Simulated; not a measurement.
**Arsenic, simple cubic: HSE06 after PBE**

Aim: see what exact exchange does to the levels, and what it costs. Spin polarisation is left out. The cell comes from an earlier PBE relaxation. Exact exchange is dear, so the k-mesh is coarse, and PBE is run on the same mesh for comparison.

Method: DFT, plane waves (420 eV) with PBE-made PAW files, scalar-relativistic; functionals as named at each step.

## 1. Starting point

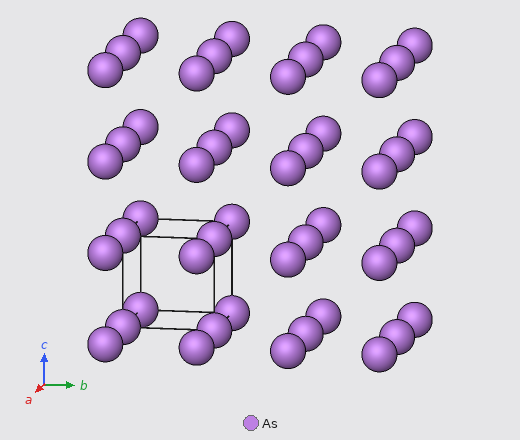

Start, viewed slightly off an axis; arsenic purple. 2×3×3 cells are drawn. Any atoms on the faces are drawn again on the opposite ones.

Structure file:

```cif
data_structure
_symmetry_space_group_name_H-M 'Pm-3m'
_symmetry_Int_Tables_number 221
_cell_length_a 2.7343
_cell_length_b 2.7343
_cell_length_c 2.7343
_cell_angle_alpha 90.000
_cell_angle_beta 90.000
_cell_angle_gamma 90.000
_cell_volume 20.44
loop_
_atom_site_label
_atom_site_type_symbol
_atom_site_symmetry_multiplicity
_atom_site_Wyckoff_symbol
_atom_site_fract_x
_atom_site_fract_y
_atom_site_fract_z
_atom_site_occupancy
As1 As 1 a 0.00000 0.00000 0.00000 1
```

## 2. PBE, coarse mesh

The run with PBE.

The input, input.yaml:

```yaml
crystal:
  lattice:
    - [2.7343088337, 0.0, 0.0]
    - [0.0, 2.7343088337, 0.0]
    - [0.0, 0.0, 2.7343088337]
  atoms:
    - { symbol: As, position: [0.0, 0.0, 0.0] }
hamiltonian:
  xc: pbe
  pseudopotentials:
    kind: paw
    paw:
      As: "pseudopotentials/As.paw"
basis:
  ecutwfc: 420
  fft_grid_basis: typed
kpoints:
  mp_grid: { grid: [6, 6, 6], shift: [0, 0, 0] }
magnetization:
  spin_polarized: false
scf:
  occupations: { method: fermi_dirac, width: 0.1 }
```

Started as:

```sh
$ dft run input.yaml --threads 4 --pin off --max-ram 8192MiB --backend cpu --events-out ev --progress --plain --runs-dir out
```

What it wrote, cut to the lines that bear on the results:

```text
Warning: RAYON_NUM_THREADS=4 ignored (pool sized by the plan → 4); use --threads N
[...]
Pseudopotentials: kind: paw
Pseudopotential: As, paw, valence charge 15, recommended cutoff 420 eV (normal), <dir>
Functional definition: PBE
[...]
Crystal: 1 atoms, lattice volume = 20.443 Å³
Basis set: ecut = 420 eV, 389 PW (Γ)
Bands: 12, of which v1, the nominal top of the filled ones, is band 8 counted from 1 (7 counted from 0)
Symmetry: 48 space group operations
Space group: Pm-3m (ITA 221), of the structure as read, at distance tolerance 2.7e-5 Å
k-points: 20 of 216
[...]
SCF iter   1: F=—  HF=-4856.057935 eV  |F-HF|=—  |Δ(HF+E_count)|=         —  Δρ=1.75e-3  dr2=7.43e-4  ethr=1.77e-3  ⟨swp⟩=5.3  Hψ=1444  notcnv=0
[...]
SCF iter   6: F=-4856.057715 eV  HF=-4856.057715 eV  |F-HF|=3.43e-8  |Δ(HF+E_count)|=   1.53e-7  Δρ=7.78e-6  dr2=1.55e-8  ethr=6.67e-10  ⟨swp⟩=2.9  Hψ=511  notcnv=0
[...]
SCF converged after 6 iterations
Free energy (F): -4856.057715 eV
[...]
E sigma→0 (E₀):  -4856.048086 eV
Entropy (-TS):   -0.019258 eV (-19.258 meV/atom)
Fermi energy:    11.464839 eV
[...]
```

Wall time 0.24 s (4 threads of Arm Neoverse V1, shared host); peak memory 0.24 GiB.

## 3. HSE06 on the coarse mesh

The run with HSE06.

input.yaml, as its differences from that of step 2:

```diff
@@ -8,3 +8,3 @@
 hamiltonian:
-  xc: pbe
+  xc: hse06
   pseudopotentials:
```

Started as:

```sh
$ dft run input.yaml --threads 4 --pin off --max-ram 8192MiB --backend cpu --events-out ev --progress --plain --runs-dir out
```

What it wrote, cut to the lines that bear on the results:

```text
Warning: RAYON_NUM_THREADS=4 ignored (pool sized by the plan → 4); use --threads N
[...]
[... 2 set-up lines as earlier in the session ...]
Functional definition: HSE06
[...]
Crystal: 1 atoms, lattice volume = 20.443 Å³
Basis set: ecut = 420 eV, 389 PW (Γ)
Bands: 12, of which v1, the nominal top of the filled ones, is band 8 counted from 1 (7 counted from 0)
[... 2 set-up lines as earlier in the session ...]
k-points: 20 of 216
[...]
SCF iter   1: F=—  HF=-4856.057756 eV  |F-HF|=—  |Δ(HF+E_count)|=         —  Δρ=1.63e-3  dr2=5.46e-4  ethr=1.77e-3  ⟨swp⟩=7.7  Hψ=1032  notcnv=0
[...]
Frozen-core exchange: fock
[...]
SCF 2 stopped early in 6 iterations: F = -4857.089573 eV  dr2 = 5.59e-7
hybrid outer 1: dexx = +2.851e-3 eV, tail = 3.64e-5 eV
[...]
Frozen-core exchange: fock
[...]
hybrid outer 2: dexx = +3.791e-7 eV, tail = 2.18e-8 eV, Δε = 4.39e-3 eV (about 2.23e-4 eV left of the loop's levels)
hybrid SCF converged: 2 outer / 10 inner (+7 warm-up), last move |dexx| = 3.79e-7 eV, tail = 2.18e-8 eV
Stability not checked: this state was not tested for a lower state beside it, because the functional holds exact exchange (a hybrid, or Hartree-Fock), whose exchange loop this test does not read (fock_operator; see scf.lower_state_search)
Free energy (F): -4857.089764 eV
Frozen-core exchange: fock
[...]
E sigma→0 (E₀):  -4857.080725 eV
Entropy (-TS):   -0.018078 eV (-18.078 meV/atom)
Fermi energy:    11.446359 eV
[...]
--- Band table (eV; the first three rows and the last of 20) ---
  k-point 0: bands = ["-28.8000", "-28.8000", "-28.7000", "-28.7000", "-28.7000", "-5.3790", "15.6799", "15.6799", "15.6799", "20.1889"]
[...]
  guard bands above this table: 2 of the run's 12 bands. The solve was not asked for them (output.publish_guard_bands: true or output.eigenvalues: true publishes all)
```

Run time: 2.7 s. Hardware: 4 threads of Arm Neoverse V1, shared host; peak memory 0.67 GiB.

## 4. Side by side

```csv
functional,gap on the mesh,Fermi energy (eV),SCF cycles,exchange loops,CPU time
PBE,none (levels filled in part),11.465,6,-,0.51 s
HSE06,none (levels filled in part),11.446,17,2,7.8 s
```

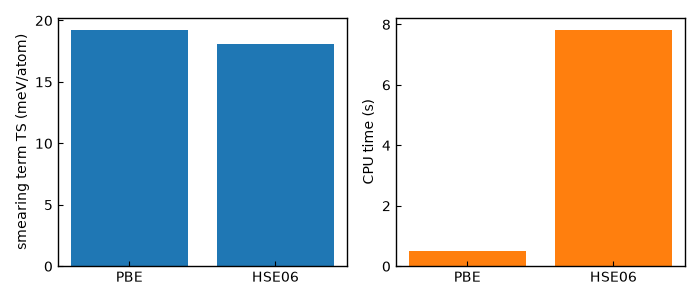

Smearing term and CPU time by functional.

## 5. Summary of results

```
                            quantity                         value
                            PBE: gap  none (levels filled in part)
                          HSE06: gap  none (levels filled in part)
   HSE06: SCF cycles, exchange loops                         17, 2
    HSE06: CPU time over that of PBE                            15
HSE06: relative to grey arsenic (A7)                 +157 meV/atom
```

In words: Neither PBE nor HSE06 shows a clean gap on this mesh. HSE06 cost 15 times the CPU time of PBE. HSE06 needed 2 outer loops of the exchange operator. To compare with dense-mesh energies, the change of PBE from this mesh and smearing to its dense run (+27.7 meV/atom, from a run not shown) is added. Under HSE06 it lies 157 meV/atom above grey arsenic (A7) (computed apart in the same way); on such meshes a few tens of meV are uncertain for metals. The total energies in the logs cannot be compared from one functional to another.
